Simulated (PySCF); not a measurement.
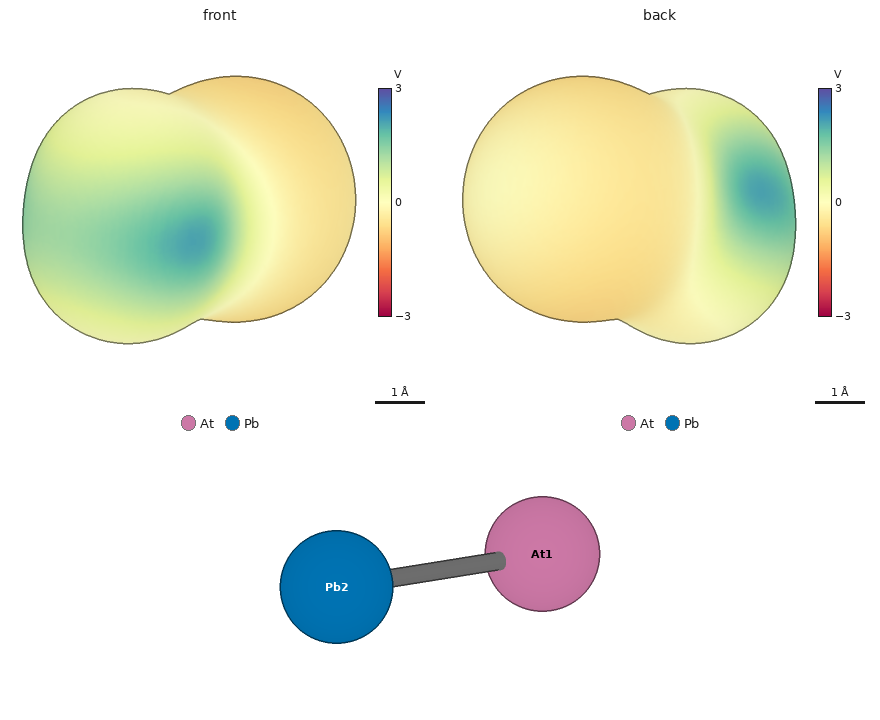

The picture shows: AtPb (doublet). The electrostatic potential painted on the density surface at 0.001 e/bohr³, seen from the front and from behind; red is negative and blue positive. The bare structure is drawn below in the same view.

Core potentials replace the inner electrons of At and Pb.

Theory: PBE0/cc-pVDZ(-PP), non-relativistic Hamiltonian with scalar-relativistic core potentials where named, at a bond length of 2.908 Å in PySCF 2.14.0.

```xyz
2

At    0.0000    0.0000   -1.4470
Pb    0.0000    0.0000    1.4610
```

**Which sites attract a positive test charge, and which a negative one?**

A positive charge is drawn to the negative regions and a negative charge to the positive ones. The most negative region (about −0.7 V, or −16 kcal/mol for a unit charge) lies over At1, the most positive (about +2.1 V, or +48 kcal/mol for a unit charge) over Pb2.
